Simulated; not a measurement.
## Molecular dynamics, with input and output: SiNH$_{7}$Cl$_{2}$O (part 3 of 3)

The same run, continued: SiNH$_{7}$Cl$_{2}$O; UKS BHLYP-D4/STO-3G. It belongs to a series of runs on one base structure; here: dynamics from the start.

Geometry of the input (Å):
```
Si -0.8628  1.3153  0.4284
H  -0.8799  -0.5516  0.5735
Cl -2.1280  1.2515  -1.1649
Cl -1.6937  1.3947  2.3038
H  -0.3572  2.6924  0.3773
H  1.1419  -0.4720  -0.3956
O  0.9928  0.7959  -0.3175
H  -0.3011  -1.3048  0.3107
N  0.8309  -1.7638  -0.2417
H  1.1498  1.1912  -1.1738
H  1.4238  -2.2702  0.3955
H  0.6835  -2.2787  -1.0957
```

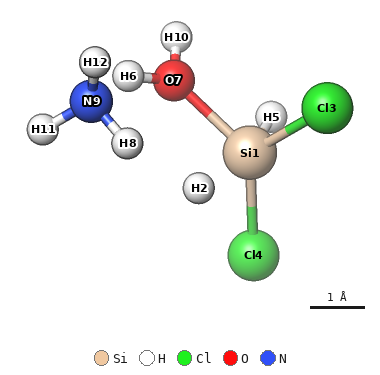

Fig. 1: The geometry at step 94 of the log (ball-and-stick view, seen at an oblique angle; atoms are numbered from 1 in the order of the input).

### Trajectory as extended XYZ, continued
```
12
Properties=species:S:1:pos:R:3:forces:R:3 step=28 time_fs=14.0 energy=-36161.32344 temperature=1346.2
Si   -0.7729    1.2730    0.4003   -0.0791  -3.9079   0.5407
H    -0.8783   -0.3698    0.6540    0.1188   3.4956  -0.6056
Cl   -2.1623    1.2503   -1.2472    0.3771   0.2327   0.2573
Cl   -1.6793    1.4006    2.3695   -0.0804   0.6837   0.0398
H    -0.2936    2.6469    0.3505   -0.4240  -0.2290   0.0679
H     0.9548   -0.4108   -0.4563   -0.6174   2.8120   1.7249
O     0.9031    0.8045   -0.2302    0.6183  -2.1696  -3.3536
H    -0.0733   -1.9538    0.1625   -3.0784   0.7979   1.7856
N     0.7948   -1.6824   -0.2401    2.4118  -2.7225  -1.6545
H     1.1474    1.2445   -1.1481   -0.6218  -0.5006   2.1601
H     1.4650   -2.1027    0.5138   -0.5350   0.5753  -2.3685
H     0.6605   -2.3020   -1.1283    1.9102   0.9323   1.4058
12
Properties=species:S:1:pos:R:3:forces:R:3 step=38 time_fs=19.0 energy=-36161.31211 temperature=1334.6
Si   -0.7284    1.2467    0.3881   -3.0693  -2.9200   1.6651
H    -0.8388   -0.4721    0.6745   -0.1450   3.9815  -0.5397
Cl   -2.1753    1.2541   -1.2794    1.0204   0.0194   0.9038
Cl   -1.6783    1.4118    2.3997    0.3790   0.3350  -0.7635
H    -0.3515    2.6528    0.3573   -0.0839  -0.3786  -0.1013
H     0.8453   -0.2828   -0.2245    0.7042  -0.6988  -1.3953
O     0.8545    0.8006   -0.2140    0.1677  -0.3404   0.3315
H    -0.2117   -1.9278    0.2606    3.4741   0.4774  -1.8501
N     0.7789   -1.6844   -0.2502   -1.8004   0.1897   1.0324
H     1.1597    1.2789   -1.0255    0.2791  -0.3246  -0.1859
H     1.5826   -1.9765    0.3191    0.1008  -0.3740   1.2929
H     0.9733   -2.2236   -1.1182   -1.0269   0.0334  -0.3899
12
Properties=species:S:1:pos:R:3:forces:R:3 step=47 time_fs=23.5 energy=-36160.63931 temperature=821.6
Si   -0.7092    1.2076    0.3875   -4.1906  10.6627  -0.2280
H    -0.8388    0.0406    0.6095   -1.1779 -10.2775   1.6695
Cl   -2.1813    1.2577   -1.3034    1.2006  -0.1358   1.0760
Cl   -1.6755    1.4240    2.4229    0.4860   0.2834  -0.8055
H    -0.4235    2.5968    0.3463    0.3990   0.4385  -0.1423
H     0.8548   -0.2825   -0.2101    0.5177  -0.5519  -1.3334
O     0.8155    0.7926   -0.1986    1.9248  -0.9419  -0.1447
H    -0.0588   -1.8837    0.1914   -3.8634  -2.1439   1.6179
N     0.7711   -1.6817   -0.2569    8.0859   2.0956  -2.0267
H     1.2100    1.2665   -0.9548    0.5490   0.2111  -0.5542
H     1.6434   -1.9170    0.3107   -1.8611   0.1000   0.3805
H     1.0756   -2.1471   -1.1558   -2.0699   0.2597   0.4910
12
Properties=species:S:1:pos:R:3:forces:R:3 step=56 time_fs=28.0 energy=-36161.22791 temperature=1270.3
Si   -0.7208    1.2067    0.3911   -4.8843  -2.2569   1.4162
H    -0.9573   -0.4171    0.6850    0.5968   3.3958  -0.7905
Cl   -2.1809    1.2606   -1.3217    1.1264  -0.1636   1.0961
Cl   -1.6700    1.4378    2.4416    0.6094   0.2450  -0.9412
H    -0.4282    2.6116    0.3127    0.1913   0.0872   0.0850
H     0.9225   -0.4207   -0.3975   -1.3130   2.0677   1.3847
O     0.7995    0.7782   -0.1893    3.9618  -2.4486  -3.1899
H    -0.1332   -2.0714    0.1687    2.6184   2.0948  -1.4032
N     0.8200   -1.6559   -0.2709   -3.0034  -1.7434   0.4527
H     1.3348    1.2676   -0.9215   -1.4679  -0.1569   1.6972
H     1.5311   -1.8959    0.4522    0.6082  -0.7857  -0.8692
H     0.8803   -2.0960   -1.2307    0.9562  -0.3354   1.0620
12
Properties=species:S:1:pos:R:3:forces:R:3 step=66 time_fs=33.0 energy=-36161.26404 temperature=1299.9
Si   -0.7709    1.1998    0.4046   -3.0121  -2.5488   0.9721
H    -1.0051   -0.4979    0.6569    0.6249   4.0802  -0.6783
Cl   -2.1731    1.2629   -1.3348    0.9985  -0.0728   1.0906
Cl   -1.6600    1.4547    2.4563    0.5621   0.1840  -1.0778
H    -0.3904    2.6197    0.2926    0.0000  -0.8238   0.1866
H     0.8064   -0.2459   -0.3847    1.2926  -3.3979  -0.5446
O     0.8225    0.7291   -0.2062   -2.2904   1.9022   2.4821
H    -0.0014   -2.0042    0.0170   -3.9519  -0.6945   2.0166
N     0.8511   -1.6411   -0.2832    2.0779   0.4352  -1.1628
H     1.3178    1.3303   -0.7405    1.6604   1.4663  -1.8674
H     1.5211   -2.0051    0.4282    0.4402  -0.1533  -0.8854
H     0.8748   -2.1272   -1.1904    1.5977  -0.3769  -0.5315
12
Properties=species:S:1:pos:R:3:forces:R:3 step=75 time_fs=37.5 energy=-36160.79729 temperature=948.7
Si   -0.8366    1.1824    0.4221    1.4891  10.0614  -1.8530
H    -0.9587    0.0069    0.5294   -1.4379 -10.9085   1.3537
Cl   -2.1605    1.2645   -1.3404    0.4994   0.0466   0.8569
Cl   -1.6479    1.4709    2.4635    0.2420   0.0157  -0.8090
H    -0.3565    2.5079    0.3125   -0.1181   0.8412   0.2145
H     0.8986   -0.4206   -0.3856    1.1908   2.5280  -0.0434
O     0.8339    0.7036   -0.2121   -0.4264   1.8186  -0.2507
H    -0.1457   -1.8965    0.0565    2.8265   0.1843  -1.0563
N     0.8758   -1.6360   -0.3038   -0.0270  -5.7146  -0.6640
H     1.3848    1.4418   -0.6819   -1.0328  -2.1009   0.7575
H     1.6106   -2.1632    0.2861   -1.4439   1.5717   0.5094
H     1.1277   -2.2145   -1.2002   -1.7615   1.6565   0.9844
12
Properties=species:S:1:pos:R:3:forces:R:3 step=84 time_fs=42.0 energy=-36161.80403 temperature=1711.3
Si   -0.8979    1.1965    0.4315    0.8609  -4.2811  -0.5303
H    -1.0566   -0.4872    0.5478    0.2274   3.7321   0.0811
Cl   -2.1450    1.2664   -1.3412    0.2258   0.2356   0.6546
Cl   -1.6343    1.4873    2.4660   -0.0281  -0.0672  -0.5992
H    -0.3388    2.5198    0.3684   -0.1906   0.1793  -0.0334
H     1.1632   -0.3132   -0.3984   -1.6393   0.3333   0.6438
O     0.8323    0.6946   -0.2126   -1.5038  -0.9662   1.0376
H    -0.0261   -1.7873   -0.0005   -2.3953  -0.5282   0.4218
N     0.9062   -1.6822   -0.3333    4.3362   0.4045  -0.3908
H     1.4044    1.3570   -0.6050    1.1451   1.6364  -0.8253
H     1.5706   -2.1380    0.3088   -0.1586  -0.0537   0.8215
H     1.1311   -2.1410   -1.2113   -0.8796  -0.6249  -1.2814
12
Properties=species:S:1:pos:R:3:forces:R:3 step=94 time_fs=47.0 energy=-36161.09095 temperature=1167.4
Si   -0.9575    1.1906    0.4372    1.7776  -3.3029   0.0736
H    -1.1432   -0.5262    0.6041    0.6148   3.9132  -0.3333
Cl   -2.1264    1.2699   -1.3382   -0.2120   0.2302   0.1469
Cl   -1.6196    1.5050    2.4653   -0.3715  -0.0919  -0.0870
H    -0.3723    2.5524    0.4195   -0.4346  -0.8723  -0.3284
H     1.2384   -0.2563   -0.3244   -1.6214  -0.8173   0.0130
O     0.8168    0.6976   -0.2050    0.2401   1.0818   0.1255
H    -0.0523   -1.7361   -0.0798    1.1780   0.0675  -0.2258
N     0.9765   -1.7352   -0.3699   -0.5720   0.1329  -0.1325
H     1.4629    1.3785   -0.5638   -0.7238  -0.1111   0.3489
H     1.5119   -2.1418    0.5089   -0.9625  -0.3277  -3.3556
H     0.9628   -2.1541   -1.4092    1.0873   0.0977   3.7549
12
Properties=species:S:1:pos:R:3:forces:R:3 step=103 time_fs=51.5 energy=-36160.87495 temperature=1005.8
Si   -0.9978    1.1676    0.4417    3.6829   9.7169  -1.5983
H    -1.1292   -0.0015    0.6170   -0.8658 -10.8428   1.2099
Cl   -2.1109    1.2744   -1.3345   -0.7197   0.0470  -0.4711
Cl   -1.6084    1.5206    2.4641   -0.6260   0.0463   0.5304
H    -0.4725    2.4602    0.4048    0.3338   1.2070  -0.3292
H     1.0692   -0.3987   -0.2814    0.5021   2.9877  -0.6323
O     0.7971    0.7138   -0.1931   -1.3564  -2.1309   0.7584
H     0.0290   -1.6843   -0.1713   -0.7967  -0.6372   0.5550
N     1.0271   -1.7675   -0.3996   -1.7836   3.3872   1.3362
H     1.4397    1.4245   -0.4862   -0.2374  -0.8187   0.0974
H     1.4525   -2.2940    0.3336    1.1020  -1.3611   1.4428
H     1.0126   -2.2623   -1.2492    0.7648  -1.6014  -2.8991
12
Properties=species:S:1:pos:R:3:forces:R:3 step=112 time_fs=56.0 energy=-36161.05798 temperature=1143.9
Si   -1.0173    1.1753    0.4408    1.9331  -3.0744   0.9447
H    -1.1645   -0.4866    0.7150    0.5729   3.5985  -0.9936
Cl   -2.0992    1.2791   -1.3332   -0.9690  -0.1924  -0.7588
Cl   -1.6005    1.5363    2.4653   -0.5068   0.0401   0.3175
H    -0.5239    2.5328    0.3310    0.1725  -0.2476   0.0120
H     0.9751   -0.1930   -0.3501    2.0686  -4.0714  -0.8966
O     0.7578    0.7143   -0.1700   -3.8346   3.2466   1.9101
H     0.0288   -1.7551   -0.1894    0.2213  -0.8956  -0.2376
N     1.0630   -1.7742   -0.4211    1.5486  -5.4303  -0.8591
H     1.4146    1.3753   -0.4189    1.0907   0.6852  -0.5260
H     1.4712   -2.5876    0.2447   -1.1645   3.1928  -0.4858
H     1.1778   -2.4913   -1.2962   -1.1329   3.1483   1.5732
12
Properties=species:S:1:pos:R:3:forces:R:3 step=122 time_fs=61.0 energy=-36160.94829 temperature=1061.6
Si   -1.0213    1.1705    0.4447    1.9609  -2.3576   0.4311
H    -1.1170   -0.5398    0.6615    0.0964   3.9319  -0.5475
Cl   -2.0926    1.2832   -1.3368   -1.2219  -0.3349  -0.9337
Cl   -1.5950    1.5540    2.4689   -0.4223  -0.0967   0.2307
H    -0.5489    2.5685    0.2612   -0.1456  -0.9383   0.5318
H     1.1168   -0.2906   -0.4700   -2.3067   1.7311   2.0411
O     0.6837    0.7287   -0.1312    4.6820  -2.1288  -2.2389
H     0.0798   -1.9792   -0.2570    0.1497   0.9178  -0.3636
N     1.1076   -1.8331   -0.4517   -3.6327   3.8983   1.1342
H     1.4741    1.3701   -0.3903   -2.6314  -0.7740   0.8992
H     1.4202   -2.4651    0.2282    2.5442  -1.9646   2.7330
H     1.1952   -2.3088   -1.2964    0.9274  -1.8842  -3.9175
12
Properties=species:S:1:pos:R:3:forces:R:3 step=131 time_fs=65.5 energy=-36160.47493 temperature=705.0
Si   -1.0112    1.1552    0.4510    0.9807   9.4396  -0.7547
H    -1.0711   -0.0337    0.5296   -1.4393 -10.6485   1.4129
Cl   -2.0935    1.2850   -1.3452   -1.0738  -0.1710  -0.7606
Cl   -1.5925    1.5693    2.4734   -0.3737  -0.2819   0.1433
H    -0.5779    2.4621    0.2891    0.7108   1.4584   0.1923
H     0.9309   -0.1960   -0.2766    1.3985  -3.7061  -0.7024
O     0.6504    0.7159   -0.1130   -2.3476   0.8846   1.1500
H     0.1135   -2.0800   -0.3666   -0.4196  -0.4633   0.3711
N     1.1206   -1.8744   -0.4752    1.0922   0.3786  -0.5122
H     1.2843    1.3893   -0.2854    2.4534   1.9122  -0.8194
H     1.6426   -2.3870    0.3915   -1.3543   0.9356  -3.8011
H     1.3095   -2.2008   -1.5442    0.3727   0.2616   4.0810
12
Properties=species:S:1:pos:R:3:forces:R:3 step=141 time_fs=70.5 energy=-36160.90303 temperature=1027.7
Si   -0.9933    1.1721    0.4549   -0.1525  -2.4866   0.0671
H    -1.2271   -0.5563    0.5799    0.4994   3.9664   0.0037
Cl   -2.1012    1.2860   -1.3592   -0.5569   0.0533  -0.1902
Cl   -1.5921    1.5846    2.4795   -0.3372  -0.3753   0.2158
H    -0.4940    2.5640    0.3659   -0.3152  -0.7294  -0.1003
H     0.8781   -0.4533   -0.1309    0.4611   2.2676  -1.2241
O     0.6104    0.7039   -0.0883    1.6642  -2.1775   0.1928
H     0.1540   -2.2516   -0.4299    0.6797  -0.6309   0.0903
N     1.1294   -1.8970   -0.5028   -4.3364   4.9910   0.9923
H     1.2631    1.4871   -0.2423   -0.7038  -2.1662   0.1368
H     1.7743   -2.2678    0.1029    2.2989  -2.2746   4.2773
H     1.5547   -2.1097   -1.3473    0.7985  -0.4379  -4.4615
12
Properties=species:S:1:pos:R:3:forces:R:3 step=150 time_fs=75.0 energy=-36161.18576 temperature=1242.1
Si   -0.9784    1.1769    0.4586   -1.6925  -2.3855   0.6546
H    -1.3159   -0.5235    0.6540    0.8862   3.9932  -0.4079
Cl   -2.1114    1.2872   -1.3731   -0.1140   0.1637   0.2156
Cl   -1.5938    1.5964    2.4862   -0.3121  -0.2179   0.2690
H    -0.4513    2.5731    0.4137   -0.3398  -1.0458  -0.4213
H     0.9305   -0.3988   -0.2143   -1.1607   1.0844  -0.0662
O     0.5851    0.6654   -0.0619    1.7164  -3.8235  -0.3048
H     0.2892   -2.5440   -0.4707    1.1028   0.8082  -0.5147
N     1.1251   -1.8702   -0.5189    4.9703  -1.2900   0.0998
H     1.2694    1.3365   -0.2218    0.8875   0.7215  -0.2789
H     1.9199   -2.3437    0.1541   -3.0885   1.5728  -1.4140
H     1.7256   -2.0355   -1.4653   -2.8557   0.4189   2.1688
```

### Key numbers

```csv
quantity,value
outcome,finished
mean temperature over the second half,1274 K
trajectory,"150 steps, 75 fs"
ensemble,nve
temperature in the input,300.0 K
time step,0.5 fs
potential energy (last step),−36161.1859 eV
mean-field energy (last step),−36160.8686 eV
largest force (length of the vector) (last step),5.136 eV/Å
wall time,10 min
peak memory,0.19 GiB
```

### Remarks

So short a trajectory is not equilibrated.

Hardware used: one thread of Intel Xeon Platinum 8275CL (Skylake/Cascade Lake). The host was shared with other jobs. The program was a development build.
